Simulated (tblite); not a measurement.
# Geometry relaxation of C₇H₁₆Ge (part 1 of 2)

System: C₇H₁₆Ge.
Method: GFN2-xTB geometry optimisation, gas phase (tblite 0.8.0).

It belongs to a series of runs on one base structure; here: constitutional isomer.

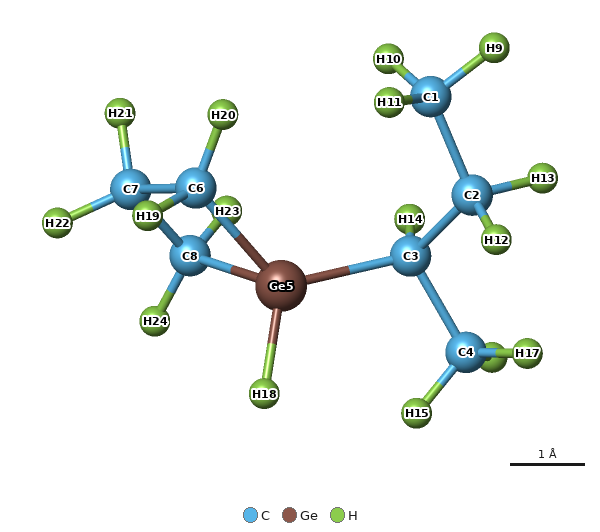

Fig. 1: The structure as given in the input (ball-and-stick view, seen at a tilt; atoms are numbered from 1 in the order of the input). Sticks mark near contacts. Bond lengths as drawn: C–C 1.50 to 1.53 Å, C–Ge 1.88 to 1.96 Å, C–H 1.09 to 1.14 Å and Ge–H 1.54 Å.

**Input file**
```
{"job": {"kind": "relax", "xc": "GFN2-xTB", "basis": "xTB"}, "charge": 0, "multiplicity": 1}
C     -1.471300     0.878800     1.680000
C     -1.993300     0.256000     0.422100
C     -1.018100    -0.596200    -0.333000
C     -1.751600    -1.121700    -1.568700
Ge     0.601800     0.184200    -0.884300
C      1.651100     1.219900     0.299100
C      2.754200     0.161700     0.383000
C      2.105300    -0.968400    -0.366200
H     -2.351100     1.060700     2.350900
H     -0.743200     0.279200     2.254500
H     -1.101400     1.917100     1.458800
H     -2.491200     0.950100    -0.262900
H     -2.819800    -0.446300     0.765600
H     -0.805800    -1.497900     0.280800
H     -1.169300    -0.810800    -2.458200
H     -1.905800    -2.206500    -1.496200
H     -2.711000    -0.550400    -1.629700
H      0.708500     0.454300    -2.399900
H      2.127100     2.111500    -0.206700
H      1.269000     1.525200     1.278300
H      3.000000    -0.068200     1.449100
H      3.694000     0.432900    -0.137600
H      1.780600    -1.752200     0.353800
H      2.629700    -1.393200    -1.225300
```

The first line tells a small driver script what to run in tblite; the rest is the geometry in Å.

Machine: 1 CPU thread, shared host.

Command:
```bash
OMP_NUM_THREADS=1 python <driver script> task.json out
```

**Log**
```
step      E/eV     max force
  0    -679.88204    3.372
  1    -680.30501    1.136
  2    -680.42736    0.989
  3    -680.53467    0.759
  4    -680.62321    0.610
  5    -680.68311    0.522
  6    -680.71631    0.333
  7    -680.73758    0.335
  8    -680.75708    0.414
  9    -680.77681    0.448
 10    -680.79175    0.332
 11    -680.80183    0.223
 12    -680.80992    0.217
 13    -680.81815    0.209
 14    -680.82598    0.223
 15    -680.83181    0.150
 16    -680.83581    0.126
 17    -680.83928    0.119
 18    -680.84303    0.156
 19    -680.84694    0.156
 20    -680.85054    0.150
 21    -680.85363    0.133
 22    -680.85654    0.126
 23    -680.85951    0.122
 24    -680.86230    0.131
 25    -680.86465    0.124
 26    -680.86660    0.094
 27    -680.86849    0.116
 28    -680.87046    0.114
 29    -680.87232    0.088
 30    -680.87388    0.075
 31    -680.87533    0.095
 32    -680.87693    0.121
 33    -680.87859    0.109
 34    -680.88000    0.088
 35    -680.88112    0.084
 36    -680.88223    0.108
 37    -680.88371    0.132
 38    -680.88569    0.164
 39    -680.88796    0.143
 40    -680.89041    0.125
 41    -680.89325    0.174
 42    -680.89685    0.208
 43    -680.90138    0.187
 44    -680.90634    0.159
 45    -680.91134    0.147
 46    -680.91682    0.189
 47    -680.90164    0.570
 48    -680.92621    0.209
 49    -680.93105    0.177
 50    -680.93310    0.500
 51    -680.94673    0.162
 52    -680.95126    0.171
 53    -680.94688    0.590
 54    -680.96254    0.136
 55    -680.96771    0.136
 56    -680.97403    0.588
 57    -680.98997    0.137
 58    -680.99682    0.162
 59    -681.00363    0.584
 60    -681.01960    0.150
 61    -681.02576    0.150
 62    -681.03519    0.236
 63    -681.03897    0.173
 64    -681.04336    0.144
 65    -681.05018    0.127
 66    -681.05605    0.185
 67    -681.06063    0.196
 68    -681.06584    0.156
 69    -681.07004    0.118
 70    -681.07301    0.125
 71    -681.07519    0.126
 72    -681.07703    0.104
 73    -681.07866    0.088
 74    -681.08007    0.081
 75    -681.08149    0.100
 76    -681.08302    0.111
 77    -681.08464    0.081
 78    -681.08633    0.093
 79    -681.08786    0.108
 80    -681.08933    0.115
 81    -681.09092    0.110
 82    -681.09290    0.116
 83    -681.09499    0.127
 84    -681.09683    0.091
 85    -681.09812    0.084
 86    -681.09914    0.072
 87    -681.10005    0.074
 88    -681.10095    0.070
 89    -681.10163    0.061
 90    -681.10224    0.044
 91    -681.10284    0.046
 92    -681.10343    0.050
 93    -681.10393    0.044
 94    -681.10436    0.043
 95    -681.10480    0.060
 96    -681.10529    0.055
 97    -681.10574    0.043
 98    -681.10609    0.036
 99    -681.10638    0.037
100    -681.10671    0.035
101    -681.10710    0.041
102    -681.10750    0.045
103    -681.10785    0.041
104    -681.10817    0.042
105    -681.10851    0.042
106    -681.10889    0.044
107    -681.10937    0.052
108    -681.10996    0.056
109    -681.11072    0.055
110    -681.11160    0.070
111    -681.11250    0.069
112    -681.11326    0.057
113    -681.11380    0.053
114    -681.11415    0.052
115    -681.11446    0.050
116    -681.11484    0.042
117    -681.11522    0.047
118    -681.11554    0.043
119    -681.11573    0.030
120    -681.11586    0.023
121    -681.11600    0.026
122    -681.11618    0.031
123    -681.11637    0.032
124    -681.11655    0.026
125    -681.11674    0.027
126    -681.11697    0.029
127    -681.11724    0.029
128    -681.11750    0.034
129    -681.11771    0.041
130    -681.11794    0.044
131    -681.11825    0.040
132    -681.11862    0.040
133    -681.11896    0.033
134    -681.11922    0.040
135    -681.11945    0.036
136    -681.11968    0.029
137    -681.11994    0.029
138    -681.12015    0.030
139    -681.12038    0.031
140    -681.12070    0.036
141    -681.12117    0.043
142    -681.12174    0.046
143    -681.12234    0.046
144    -681.12292    0.047
145    -681.12358    0.062
146    -681.12433    0.056
147    -681.12492    0.103
148    -681.12563    0.048
149    -681.12619    0.042
150    -681.12659    0.045
151    -681.12697    0.043
152    -681.12752    0.043
153    -681.12798    0.033
154    -681.12840    0.047
155    -681.12881    0.063
156    -681.12919    0.066
157    -681.12953    0.047
158    -681.12985    0.042
159    -681.13012    0.036
160    -681.13036    0.039
161    -681.13077    0.044
162    -681.13122    0.047
163    -681.13174    0.059
164    -681.13223    0.064
165    -681.13264    0.044
166    -681.13295    0.031
167    -681.13318    0.024
168    -681.13336    0.031
169    -681.13349    0.027
170    -681.13363    0.019
171    -681.13374    0.021
172    -681.13384    0.018
173    -681.13392    0.015
174    -681.13398    0.013
175    -681.13403    0.012
176    -681.13406    0.011
177    -681.13409    0.013
178    -681.13413    0.012
179    -681.13416    0.013
180    -681.13420    0.013
181    -681.13425    0.015
182    -681.13428    0.014
183    -681.13432    0.011
184    -681.13435    0.009
```

**Trajectory as extended XYZ (Å, eV, eV/Å), 9 of the 185 frames kept, from step=0 to step=184**
```
24
Properties=species:S:1:pos:R:3:forces:R:3 step=0 energy=-679.88204
C    -1.4713    0.8788    1.6800   -0.5450   1.8960   1.0290
C    -1.9933    0.2560    0.4221   -1.6060  -1.3200   0.7330
C    -1.0181   -0.5962   -0.3330   -1.7010  -1.6040   0.2170
C    -1.7516   -1.1217   -1.5687   -0.4530   0.6370  -0.5270
Ge    0.6018    0.1842   -0.8843    0.9160  -0.2240  -1.4290
C     1.6511    1.2199    0.2991    2.0490   2.6490   0.3960
C     2.7542    0.1617    0.3830    1.1070   0.1450   0.7990
C     2.1053   -0.9684   -0.3662   -0.8820  -1.6090  -0.1480
H    -2.3511    1.0607    2.3509    0.7370  -0.1720  -0.2870
H    -0.7432    0.2792    2.2545   -0.3240   0.3120  -0.6300
H    -1.1014    1.9171    1.4588    0.1900  -1.0230   0.2980
H    -2.4912    0.9501   -0.2629    0.3480   0.3090   0.3490
H    -2.8198   -0.4463    0.7656    0.5620   0.5210  -0.4750
H    -0.8058   -1.4979    0.2808    0.2090   0.6320  -0.0100
H    -1.1693   -0.8108   -2.4582   -0.4930  -0.7690   0.1300
H    -1.9058   -2.2065   -1.4962   -0.1010   0.5750  -0.4270
H    -2.7110   -0.5504   -1.6297    0.5060  -0.9790  -0.2360
H     0.7085    0.4543   -2.3999   -0.2200   0.2520   0.2940
H     2.1271    2.1115   -0.2067   -0.7370  -0.3720   0.7350
H     1.2690    1.5252    1.2783    0.0940   0.0090  -0.3630
H     3.0000   -0.0682    1.4491   -0.0040  -0.0110  -0.8240
H     3.6940    0.4329   -0.1376   -0.4520   0.2360   0.4620
H     1.7806   -1.7522    0.3538    0.3760   0.0970  -0.7030
H     2.6297   -1.3932   -1.2253    0.4240  -0.1870   0.6160
24
Properties=species:S:1:pos:R:3:forces:R:3 step=23 energy=-680.85951
C    -1.5090    0.8820    1.6645    0.0110   0.0470   0.0250
C    -2.1451    0.2551    0.4326   -0.0360  -0.0050   0.0260
C    -1.1772   -0.6079   -0.3689   -0.0450  -0.0730   0.0100
C    -1.8587   -1.1845   -1.6157   -0.0010  -0.0150  -0.0210
Ge    0.6287    0.1935   -0.8483    0.0080   0.1180  -0.0280
C     1.8215    1.3120    0.3294   -0.0950   0.0420  -0.0080
C     2.8637    0.1793    0.3952   -0.0100   0.0960   0.0280
C     2.1723   -0.9789   -0.3508    0.0290  -0.0120  -0.0110
H    -2.2729    1.1590    2.3882    0.0260  -0.0130   0.0220
H    -0.8194    0.1792    2.1292   -0.0550   0.0060   0.0560
H    -0.9600    1.7827    1.4013    0.0520  -0.0020  -0.0520
H    -2.5726    1.0369   -0.1969    0.0280   0.0160  -0.0300
H    -2.9651   -0.3949    0.7537   -0.0530   0.0180  -0.0350
H    -0.8976   -1.4382    0.2852    0.0400  -0.0340   0.0330
H    -1.2650   -1.0260   -2.5159    0.0310  -0.0270   0.0210
H    -2.0182   -2.2545   -1.5038   -0.0380   0.0160  -0.0470
H    -2.8257   -0.7117   -1.7800    0.0360  -0.0120   0.0130
H     0.5875    0.6519   -2.3188    0.0310  -0.0180   0.0680
H     2.2061    2.2299   -0.1147   -0.0120  -0.0680   0.0380
H     1.4143    1.5580    1.3061    0.0290   0.0180   0.0240
H     3.1131   -0.0851    1.4225   -0.0110  -0.0120   0.0240
H     3.7901    0.4818   -0.0903    0.0010  -0.0520  -0.0920
H     1.8859   -1.7802    0.3286   -0.0010  -0.0170   0.0220
H     2.7916   -1.4196   -1.1248    0.0350  -0.0180  -0.0870
24
Properties=species:S:1:pos:R:3:forces:R:3 step=46 energy=-680.91682
C    -1.5645    0.8885    1.6793    0.0110  -0.0590  -0.0670
C    -2.1646    0.2784    0.4180   -0.0480  -0.0310  -0.0100
C    -1.2153   -0.6710   -0.3079    0.1090   0.0810   0.0320
C    -1.8127   -1.2445   -1.6012    0.0260   0.0170   0.1090
Ge    0.5883    0.1778   -0.7429   -0.0450  -0.1530   0.0950
C     1.8032    1.2813    0.4174   -0.0380   0.0030  -0.0560
C     2.9071    0.2102    0.3085    0.0100   0.0070   0.0020
C     2.2088   -0.9552   -0.4266   -0.0180   0.0140   0.0310
H    -2.3255    1.4293    2.2408    0.0650  -0.0460  -0.0240
H    -1.1318    0.1203    2.3160   -0.0990  -0.0780   0.0370
H    -0.7682    1.5776    1.4176   -0.0250   0.1450  -0.0310
H    -2.4624    1.0824   -0.2579   -0.0040   0.0120  -0.0220
H    -3.0649   -0.2724    0.6942   -0.1240  -0.0780  -0.0340
H    -0.9940   -1.5004    0.3698    0.0590   0.0390   0.0110
H    -1.0615   -1.3028   -2.3912   -0.0370  -0.0070   0.0450
H    -2.1959   -2.2499   -1.4426   -0.0660   0.0260   0.0370
H    -2.6297   -0.6234   -1.9626    0.0580   0.0390   0.0080
H     0.4793    0.7329   -2.1530    0.0400   0.0710  -0.1710
H     2.0933    2.2407   -0.0044    0.0460   0.0230  -0.0040
H     1.4770    1.4624    1.4392    0.0810  -0.0960   0.0060
H     3.2780   -0.0821    1.2898    0.0270  -0.0520   0.0180
H     3.7577    0.5744   -0.2648   -0.0130   0.0560  -0.0390
H     2.0215   -1.7887    0.2494   -0.0310  -0.0050  -0.0250
H     2.7650   -1.3460   -1.2773    0.0170   0.0710   0.0540
24
Properties=species:S:1:pos:R:3:forces:R:3 step=69 energy=-681.07004
C    -1.7864    0.8874    1.7066   -0.0200  -0.0030  -0.0420
C    -2.2028    0.3068    0.3631    0.0050   0.0540  -0.0610
C    -1.1733   -0.6549   -0.2171   -0.0150   0.0270   0.0120
C    -1.7391   -1.3120   -1.4708    0.0270  -0.0310   0.0860
Ge    0.6092    0.1980   -0.7101    0.0080  -0.0260   0.0170
C     1.8498    1.1880    0.5238   -0.0540  -0.0020   0.0320
C     3.0089    0.2617    0.1163   -0.0430   0.0340   0.0060
C     2.2767   -0.9005   -0.5802    0.0410  -0.0320   0.0130
H    -2.4826    1.6603    2.0186   -0.0620   0.0200   0.0360
H    -1.7719    0.1124    2.4695    0.0600  -0.0090   0.0020
H    -0.7956    1.3346    1.6363   -0.0410  -0.0230  -0.0060
H    -2.3700    1.1131   -0.3533    0.0110   0.0930  -0.0030
H    -3.1552   -0.2270    0.4694    0.0630   0.0460   0.0550
H    -0.9600   -1.4134    0.5424    0.0420  -0.0550  -0.0960
H    -1.0097   -1.9741   -1.9361   -0.0080   0.0180   0.0200
H    -2.6252   -1.8951   -1.2174    0.0140   0.0160  -0.0800
H    -2.0202   -0.5433   -2.1927    0.0240  -0.1070   0.0330
H     0.4805    0.8635   -2.0789   -0.0370   0.0440  -0.0120
H     2.0513    2.2435    0.3650   -0.0080   0.0380  -0.0430
H     1.5762    1.0619    1.5686    0.0560  -0.0610   0.0720
H     3.6144   -0.0620    0.9649   -0.0010   0.0230  -0.0350
H     3.6655    0.7708   -0.5891   -0.0210  -0.0030   0.0040
H     2.1714   -1.7518    0.0892   -0.0350  -0.0350   0.0140
H     2.7763   -1.2481   -1.4806   -0.0060  -0.0250  -0.0230
```

Time and hardware: the GFN2-xTB geometry optimisation behind this (24 atoms in its input) took 1.9 s (wall time) on one thread of Arm Neoverse V1, with a peak memory of 0.18 GiB. The machine was shared with other jobs.
